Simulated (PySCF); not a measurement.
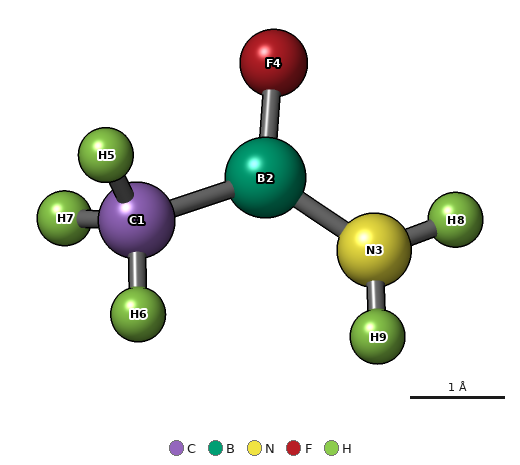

**Figure 1.** The starting structure (ball-and-stick view, seen at a tilt; atoms are numbered from 1 in the order of the input).

# Geometry relaxation of CH5BFN

- system: CH5BFN, SMILES CB(N)F
- method: HF/6-31G*, RHF (PySCF 2.14.0)

The geometry comes from this level: PBE0-D4/def2-TZVP symmetrised. Figures and captions count atoms from 1; the log counts them from 0 in places.

Input (job.py):
```python
# CB(N)F
import numpy
from pyscf import gto, symm
from pyscf.hessian import thermo
from pyscf.geomopt.geometric_solver import kernel as optimise

mol = gto.M(
    atom='''
C     -0.987835     2.782064    -0.452620
B      0.007294     0.047631     0.090866
N      0.853892    -0.794809     2.443953
F      0.064553    -1.631580    -1.822293
H      0.146070     3.673270    -1.933332
H     -0.979521     4.013410     1.202025
H     -2.924487     2.705035    -1.175661
H      1.482226    -2.565672     2.727223
H      0.885828     0.309925     3.984457
''',
    spin=0,
    basis='6-31g*',
    unit='bohr',
    verbose=3,
    charge=0,
    max_memory=1860,
)

mf = mol.RHF()
mf.conv_tol = 1e-10
converged, mol_eq = optimise(mf, maxsteps=80)
print('converged:', converged)
print(mol_eq.tostring())

mf.reset(mol_eq)
mol = mol_eq
mf.kernel()
energy = mf.e_tot
print(f'total energy: {energy:.8f} hartree')
hess = mf.Hessian().kernel()
modes = thermo.harmonic_analysis(mol, hess)
print('frequencies (1/cm)', numpy.round(modes['freq_wavenumber'], 1))
symm.geom.TOLERANCE = 1e-3  # for the symmetry number
th = thermo.thermo(mf, modes['freq_au'], 298.15, 101325)
thermo.dump_thermo(mol, th)
```

Machine: 1 thread of Intel Xeon @ 2.50GHz (Skylake/Cascade Lake), 64 GiB of memory available, shared host.

Command:
```bash
OMP_NUM_THREADS=1 python job.py
```

Output:
```
#|     Arguments passed to driver run_optimizer():      |#
customengine              <pyscf.geomopt.geometric_solver.PySCFEngine object>
maxiter                   80
----------------------------------------------------------
Custom engine selected.
Bonds will be generated from interatomic distances less than 1.20 times sum of covalent radii
27 internal coordinates being used (instead of 27 Cartesians)
Internal coordinate system (atoms numbered from 1):
Distance 1-2
Distance 1-5
Distance 1-6
Distance 1-7
Distance 2-3
Distance 2-4
Distance 3-8
Distance 3-9
Angle 2-1-5
Angle 2-1-6
Angle 2-1-7
Angle 5-1-6
Angle 5-1-7
Angle 6-1-7
Angle 1-2-4
Angle 3-2-4
Angle 2-3-9
Angle 8-3-9
Out-of-Plane 2-1-3-4
Out-of-Plane 3-2-8-9
Dihedral 5-1-2-3
Dihedral 5-1-2-4
Dihedral 6-1-2-3
Dihedral 6-1-2-4
Dihedral 7-1-2-3
Dihedral 7-1-2-4
Dihedral 1-2-3-8
Dihedral 1-2-3-9
Dihedral 4-2-3-8
Dihedral 4-2-3-9
Translation-X 1-9
Translation-Y 1-9
Translation-Z 1-9
Rotation-A 1-9
Rotation-B 1-9
Rotation-C 1-9
<class 'geometric.internal.Distance'> : 8
<class 'geometric.internal.Angle'> : 10
<class 'geometric.internal.OutOfPlane'> : 2
<class 'geometric.internal.Dihedral'> : 10
<class 'geometric.internal.TranslationX'> : 1
<class 'geometric.internal.TranslationY'> : 1
<class 'geometric.internal.TranslationZ'> : 1
<class 'geometric.internal.RotationA'> : 1
<class 'geometric.internal.RotationB'> : 1
<class 'geometric.internal.RotationC'> : 1
> ===== Optimization Info: ====
> Job type: Energy minimization
> Maximum number of optimization cycles: 80
> Initial / maximum trust radius (Angstrom): 0.100 / 0.300
> Convergence Criteria:
> Will converge when all 5 criteria are reached:
>  |Delta-E| < 1.00e-06
>  RMS-Grad  < 3.00e-04
>  Max-Grad  < 4.50e-04
>  RMS-Disp  < 1.20e-03
>  Max-Disp  < 1.80e-03
> === End Optimization Info ===

Geometry optimization cycle 1
Cartesian coordinates (Angstrom)
 Atom        New coordinates             dX        dY        dZ
   C  -0.522740   1.472205  -0.239516    0.000000  0.000000  0.000000
   B   0.003860   0.025205   0.048084    0.000000  0.000000  0.000000
   N   0.451860  -0.420595   1.293284    0.000000  0.000000  0.000000
   F   0.034160  -0.863395  -0.964316   -0.000000  0.000000  0.000000
   H   0.077297   1.943811  -1.023075    0.000000  0.000000  0.000000
   H  -0.518340   2.123805   0.636084    0.000000  0.000000 -0.000000
   H  -1.547572   1.431443  -0.622133    0.000000  0.000000  0.000000
   H   0.784360  -1.357695   1.443184    0.000000  0.000000  0.000000
   H   0.468760   0.164005   2.108484    0.000000  0.000000  0.000000
converged SCF energy = -219.468164779131
--------------- RHF_Scanner gradients ---------------
         x                y                z
0 C     0.0046950058    -0.0087344160     0.0029492229
1 B    -0.0025307345     0.0100185346     0.0028134980
2 N    -0.0030245212     0.0027637394    -0.0088333754
3 F     0.0002619936    -0.0038798685    -0.0038772028
4 H     0.0022885899     0.0010840201    -0.0033918896
5 H    -0.0003806710     0.0020990438     0.0037372821
6 H    -0.0042485294    -0.0004366611    -0.0015779645
7 H     0.0031106832    -0.0089511831     0.0011204807
8 H    -0.0001718164     0.0060367907     0.0070599487
----------------------------------------------
cycle 1: E = -219.468164779  dE = -219.468  norm(grad) = 0.0241087
Step    0 : Gradient = 8.036e-03/1.071e-02 (rms/max) Energy = -219.4681647791
Hessian Eigenvalues: 2.30000e-02 2.30000e-02 2.56526e-02 ... 4.67213e-01 4.71143e-01 5.55786e-01

Geometry optimization cycle 2
Cartesian coordinates (Angstrom)
 Atom        New coordinates             dX        dY        dZ
   C  -0.526667   1.477808  -0.243603   -0.003928  0.005603 -0.004086
   B   0.006273   0.020330   0.052352    0.002413 -0.004875  0.004267
   N   0.454603  -0.425945   1.297984    0.002742 -0.005350  0.004700
   F   0.036672  -0.864710  -0.956229    0.002512 -0.001315  0.008087
   H   0.069902   1.949129  -1.021059   -0.007395  0.005318  0.002016
   H  -0.521256   2.130160   0.623322   -0.002916  0.006355 -0.012762
   H  -1.544738   1.438067  -0.624361    0.002834  0.006624 -0.002228
   H   0.783111  -1.353586   1.443379   -0.001249  0.004109  0.000195
   H   0.473745   0.147536   2.108296    0.004985 -0.016469 -0.000188
converged SCF energy = -219.468532991516
--------------- RHF_Scanner gradients ---------------
         x                y                z
0 C     0.0003184413     0.0000468644     0.0000524444
1 B    -0.0002477840     0.0018806058     0.0016726554
2 N     0.0005922024    -0.0012790583     0.0007099967
3 F     0.0001600690    -0.0013056016    -0.0010433657
4 H    -0.0004623958     0.0000146737     0.0001162564
5 H    -0.0001920000    -0.0001575811    -0.0005143317
6 H     0.0002264428     0.0002902055    -0.0000437911
7 H    -0.0003672931     0.0011287204    -0.0000441430
8 H    -0.0000276826    -0.0006188288    -0.0009057214
----------------------------------------------
cycle 2: E = -219.468532992  dE = -0.000368212  norm(grad) = 0.00388818
Step    1 : Displace = 1.007e-02/1.721e-02 (rms/max) Trust = 1.000e-01 (=) Grad = 1.296e-03/2.529e-03 (rms/max) E (change) = -219.4685329915 (-3.682e-04) Quality = 0.934
Hessian Eigenvalues: 2.29996e-02 2.30001e-02 2.56520e-02 ... 4.69207e-01 5.00568e-01 5.54520e-01

Geometry optimization cycle 3
Cartesian coordinates (Angstrom)
 Atom        New coordinates             dX        dY        dZ
   C  -0.525904   1.475506  -0.242004    0.000763 -0.002302  0.001599
   B   0.006218   0.016436   0.047064   -0.000054 -0.003894 -0.005287
   N   0.452795  -0.421690   1.296126   -0.001807  0.004255 -0.001858
   F   0.036318  -0.866954  -0.960782   -0.000354 -0.002244 -0.004553
   H   0.071882   1.948747  -1.017712    0.001979 -0.000382  0.003347
   H  -0.517267   2.123383   0.628865    0.003989 -0.006777  0.005543
   H  -1.544786   1.437141  -0.620889   -0.000048 -0.000926  0.003472
   H   0.782249  -1.349429   1.444706   -0.000862  0.004157  0.001327
   H   0.470141   0.155650   2.104706   -0.003605  0.008113 -0.003590
converged SCF energy = -219.468541554758
--------------- RHF_Scanner gradients ---------------
         x                y                z
0 C     0.0001611037     0.0001519034     0.0005784195
1 B     0.0000871491    -0.0003036327    -0.0000029026
2 N    -0.0000478679     0.0006610739     0.0006498060
3 F    -0.0000241737    -0.0005412456    -0.0007694171
4 H    -0.0000742708    -0.0001358955     0.0001177093
5 H    -0.0000746536     0.0000633728    -0.0001591922
6 H     0.0001481668    -0.0000787768     0.0000554909
7 H    -0.0001983718     0.0003142085    -0.0003898236
8 H     0.0000229182    -0.0001310079    -0.0000800902
----------------------------------------------
cycle 3: E = -219.468541555  dE = -8.56324e-06  norm(grad) = 0.00162746
Step    2 : Displace = 6.097e-03/9.615e-03 (rms/max) Trust = 1.414e-01 (+) Grad = 5.425e-04/9.410e-04 (rms/max) E (change) = -219.4685415548 (-8.563e-06) Quality = 0.553
Hessian Eigenvalues: 2.29971e-02 2.30000e-02 2.56521e-02 ... 4.64974e-01 4.73191e-01 5.96355e-01

Geometry optimization cycle 4
Cartesian coordinates (Angstrom)
 Atom        New coordinates             dX        dY        dZ
   C  -0.526620   1.476263  -0.243269   -0.000716  0.000757 -0.001266
   B   0.006042   0.017846   0.048302   -0.000176  0.001411  0.001238
   N   0.453417  -0.423820   1.295950    0.000621 -0.002131 -0.000175
   F   0.035901  -0.864260  -0.959296   -0.000417  0.002694  0.001486
   H   0.071962   1.949039  -1.019135    0.000080  0.000292 -0.001423
   H  -0.517597   2.124245   0.627918   -0.000330  0.000863 -0.000948
   H  -1.545761   1.437374  -0.622173   -0.000975  0.000233 -0.001284
   H   0.783630  -1.351681   1.446863    0.001381 -0.002253  0.002157
   H   0.470672   0.153784   2.104920    0.000531 -0.001866  0.000214
converged SCF energy = -219.468546466231
--------------- RHF_Scanner gradients ---------------
         x                y                z
0 C    -0.0000153314    -0.0000858276    -0.0000596012
1 B    -0.0000047890     0.0000813068     0.0000305027
2 N    -0.0001746492     0.0001145309    -0.0005484222
3 F    -0.0000135117     0.0001460646     0.0001602323
4 H     0.0000878085     0.0000211693    -0.0000678159
5 H     0.0000412677     0.0000011929     0.0001115749
6 H    -0.0000884915    -0.0000587908    -0.0000315775
7 H     0.0001542338    -0.0003291801     0.0002159854
8 H     0.0000134628     0.0001095340     0.0001891215
----------------------------------------------
cycle 4: E = -219.468546466  dE = -4.91147e-06  norm(grad) = 0.000822335
Step    3 : Displace = 2.181e-03/3.411e-03 (rms/max) Trust = 1.414e-01 (=) Grad = 2.741e-04/5.868e-04 (rms/max) E (change) = -219.4685464662 (-4.911e-06) Quality = 0.730
Hessian Eigenvalues: 2.29945e-02 2.29998e-02 2.56518e-02 ... 4.70335e-01 4.93130e-01 5.92992e-01

Geometry optimization cycle 5
Cartesian coordinates (Angstrom)
 Atom        New coordinates             dX        dY        dZ
   C  -0.526635   1.476336  -0.243311   -0.000014  0.000073 -0.000042
   B   0.006099   0.017836   0.048760    0.000057 -0.000011  0.000458
   N   0.453508  -0.423671   1.296563    0.000091  0.000149  0.000613
   F   0.036229  -0.864735  -0.958736    0.000328 -0.000474  0.000560
   H   0.071677   1.948989  -1.019272   -0.000285 -0.000051 -0.000137
   H  -0.517984   2.124876   0.627297   -0.000387  0.000631 -0.000621
   H  -1.545613   1.437651  -0.622350    0.000148  0.000277 -0.000177
   H   0.783304  -1.351615   1.445315   -0.000326  0.000067 -0.001548
   H   0.471061   0.153123   2.105815    0.000389 -0.000661  0.000894
converged SCF energy = -219.468547067531
--------------- RHF_Scanner gradients ---------------
         x                y                z
0 C    -0.0000011072     0.0000092112    -0.0000234488
1 B     0.0000123220    -0.0000143654     0.0000408735
2 N     0.0000172526    -0.0000226515     0.0000367785
3 F    -0.0000051817     0.0000095120    -0.0000021280
4 H    -0.0000053798     0.0000058267    -0.0000038815
5 H    -0.0000004397    -0.0000084827    -0.0000040629
6 H    -0.0000013351     0.0000002930    -0.0000063879
7 H    -0.0000134000     0.0000029488    -0.0000449044
8 H    -0.0000027310     0.0000177080     0.0000071616
----------------------------------------------
cycle 5: E = -219.468547068  dE = -6.013e-07  norm(grad) = 8.79562e-05
```

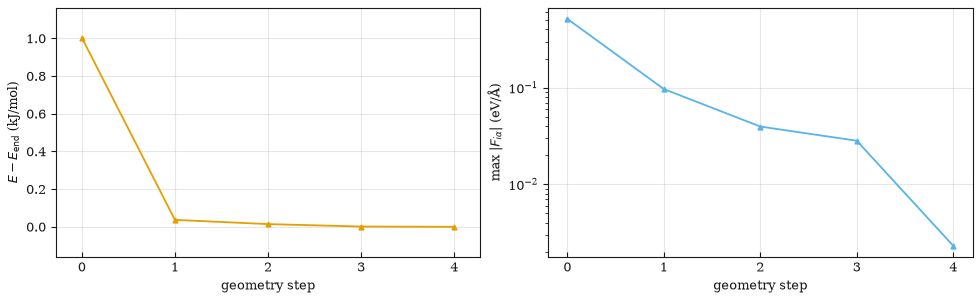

**Figure 2.** Progress of the relaxation, step by step (steps are counted from 0). H9 moves most after the best rigid fit: 0.011 Å. Largest moves by element: H 0.011 Å, B 0.008 Å, C 0.007 Å, F 0.006 Å, N 0.005 Å. Among the contacts that change: C1–B2 1.566 → 1.580 Å, N3–H8 1.006 → 0.996 Å, N3–H9 1.003 → 0.994 Å, B2–F4 1.347 → 1.340 Å. The energy falls by 1.00 kJ/mol in 4 geometry steps. Largest force component: 0.52 eV/Å at the start, 0.0023 eV/Å at the end. (Atoms are counted from 1 in the order of the input.)

```
Step    4 : Displace = 8.389e-04/1.585e-03 (rms/max) Trust = 1.414e-01 (=) Grad = 2.932e-05/4.695e-05 (rms/max) E (change) = -219.4685470675 (-6.013e-07) Quality = 0.862
Hessian Eigenvalues: 2.29945e-02 2.29998e-02 2.56518e-02 ... 4.70335e-01 4.93130e-01 5.92992e-01
Converged! =D

converged: True
C          -0.52663497        1.47633609       -0.24331115
B           0.00609943        0.01783574        0.04876023
N           0.45350785       -0.42367136        1.29656309
F           0.03622920       -0.86473461       -0.95873586
H           0.07167691        1.94898872       -1.01927246
H          -0.51798447        2.12487607        0.62729664
H          -1.54561299        1.43765061       -0.62234963
H           0.78330376       -1.35161477        1.44531488
H           0.47106056        0.15312271        2.10581469
converged SCF energy = -219.468547067532
total energy: -219.46854707 hartree
frequencies (1/cm) [ 107.7  337.4  434.3  473.7  509.7  644.1  796.9  940.9  982.  1002.4
 1376.5 1475.5 1525.5 1613.7 1621.5 1801.5 3187.1 3239.5 3258.6 3830.6
 3935.1]
temperature 298.1500 [K]
pressure 101325.00 [Pa]
Rotational constants [GHz] 9.48270 7.97315 4.44793
Symmetry number 1
Zero-point energy (ZPE) 0.07539 [Eh]   197947.566 [J/mol]
                           tot       elec      trans        rot        vib
Entropy [J/mol/K]       294.194      0.000    159.988    101.975     32.230
Cv [J/mol/K]             69.625      0.000     12.472     12.472     44.682
Cp [J/mol/K]             77.940      0.000     20.786     12.472     44.682
Internal energy [J/mol]                      3718.434   3718.434 203719.487
Internal energy [Eh]   -219.38812  -219.46855
Enthalpy [J/mol]                             6197.391   3718.434 203719.487
Enthalpy [Eh]          -219.38718
Gibbs free energy [J/mol]                  -41503.038 -26685.552 194110.022
Gibbs free energy [Eh] -219.42059
```

Trajectory as extended XYZ (Å, eV, eV/Å), 5 frames, from step=0 to step=4:
```
9
Properties=species:S:1:pos:R:3:forces:R:3 step=0 energy=-5972.03300
C    -0.5227    1.4722   -0.2395   -0.2414   0.4491  -0.1517
B     0.0039    0.0252    0.0481    0.1301  -0.5152  -0.1447
N     0.4519   -0.4206    1.2933    0.1555  -0.1421   0.4542
F     0.0342   -0.8634   -0.9643   -0.0135   0.1995   0.1994
H     0.0773    1.9438   -1.0231   -0.1177  -0.0557   0.1744
H    -0.5183    2.1238    0.6361    0.0196  -0.1079  -0.1922
H    -1.5476    1.4314   -0.6221    0.2185   0.0225   0.0811
H     0.7844   -1.3577    1.4432   -0.1600   0.4603  -0.0576
H     0.4688    0.1640    2.1085    0.0088  -0.3104  -0.3630
9
Properties=species:S:1:pos:R:3:forces:R:3 step=1 energy=-5972.04302
C    -0.5267    1.4778   -0.2436   -0.0164  -0.0024  -0.0027
B     0.0063    0.0203    0.0524    0.0127  -0.0967  -0.0860
N     0.4546   -0.4259    1.2980   -0.0305   0.0658  -0.0365
F     0.0367   -0.8647   -0.9562   -0.0082   0.0671   0.0537
H     0.0699    1.9491   -1.0211    0.0238  -0.0008  -0.0060
H    -0.5213    2.1302    0.6233    0.0099   0.0081   0.0264
H    -1.5447    1.4381   -0.6244   -0.0116  -0.0149   0.0023
H     0.7831   -1.3536    1.4434    0.0189  -0.0580   0.0023
H     0.4737    0.1475    2.1083    0.0014   0.0318   0.0466
9
Properties=species:S:1:pos:R:3:forces:R:3 step=2 energy=-5972.04325
C    -0.5259    1.4755   -0.2420   -0.0083  -0.0078  -0.0297
B     0.0062    0.0164    0.0471   -0.0045   0.0156   0.0001
N     0.4528   -0.4217    1.2961    0.0025  -0.0340  -0.0334
F     0.0363   -0.8670   -0.9608    0.0012   0.0278   0.0396
H     0.0719    1.9487   -1.0177    0.0038   0.0070  -0.0061
H    -0.5173    2.1234    0.6289    0.0038  -0.0033   0.0082
H    -1.5448    1.4371   -0.6209   -0.0076   0.0041  -0.0029
H     0.7822   -1.3494    1.4447    0.0102  -0.0162   0.0200
H     0.4701    0.1557    2.1047   -0.0012   0.0067   0.0041
9
Properties=species:S:1:pos:R:3:forces:R:3 step=3 energy=-5972.04339
C    -0.5266    1.4763   -0.2433    0.0008   0.0044   0.0031
B     0.0060    0.0178    0.0483    0.0002  -0.0042  -0.0016
N     0.4534   -0.4238    1.2959    0.0090  -0.0059   0.0282
F     0.0359   -0.8643   -0.9593    0.0007  -0.0075  -0.0082
H     0.0720    1.9490   -1.0191   -0.0045  -0.0011   0.0035
H    -0.5176    2.1242    0.6279   -0.0021  -0.0001  -0.0057
H    -1.5458    1.4374   -0.6222    0.0046   0.0030   0.0016
H     0.7836   -1.3517    1.4469   -0.0079   0.0169  -0.0111
H     0.4707    0.1538    2.1049   -0.0007  -0.0056  -0.0097
9
Properties=species:S:1:pos:R:3:forces:R:3 step=4 energy=-5972.04340
C    -0.5266    1.4763   -0.2433    0.0001  -0.0005   0.0012
B     0.0061    0.0178    0.0488   -0.0006   0.0007  -0.0021
N     0.4535   -0.4237    1.2966   -0.0009   0.0012  -0.0019
F     0.0362   -0.8647   -0.9587    0.0003  -0.0005   0.0001
H     0.0717    1.9490   -1.0193    0.0003  -0.0003   0.0002
H    -0.5180    2.1249    0.6273    0.0000   0.0004   0.0002
H    -1.5456    1.4377   -0.6223    0.0001   0.0000   0.0003
H     0.7833   -1.3516    1.4453    0.0007  -0.0002   0.0023
H     0.4711    0.1531    2.1058    0.0001  -0.0009  -0.0004
```

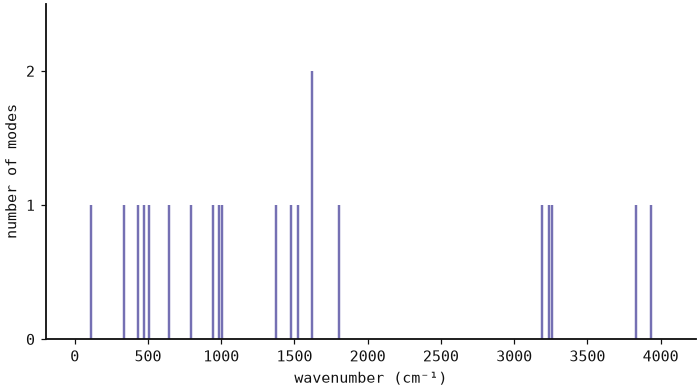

**Figure 3.** Harmonic vibrational wavenumbers from the force constants; neighbouring modes closer than 17 cm⁻¹ are counted in one stick. 21 modes from 108 to 3935 cm⁻¹, none imaginary.

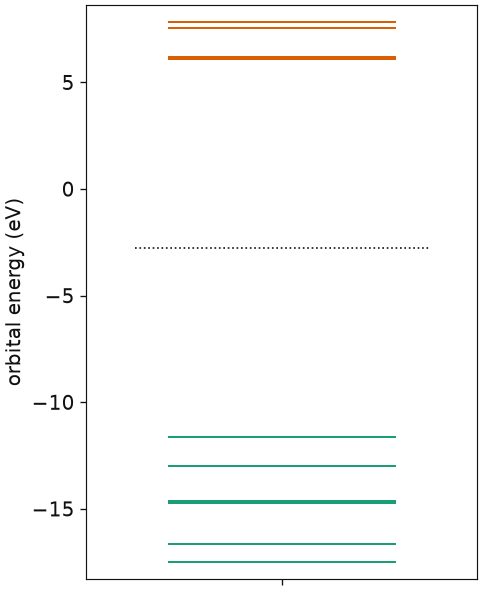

**Figure 4.** Orbital energies near the frontier; the dotted line parts filled from empty levels, and levels within 0.02 eV of each other stand side by side. Highest filled −11.62 eV, lowest empty 6.10 eV, 17.72 eV apart.

Results in brief:

| quantity | value |
| --- | --- |
| outcome | converged |
| total energy | −219.468547 hartree |
| basis functions | 66 |
| HOMO | −11.62 eV |
| LUMO | 6.10 eV |
| zero-point energy | 0.075394 hartree |
| dipole moment | 2.16 D |
| wavenumbers, lowest and highest | 108 and 3935 cm⁻¹ |
| wall time | 60 s |
| peak memory | 0.16 GiB |
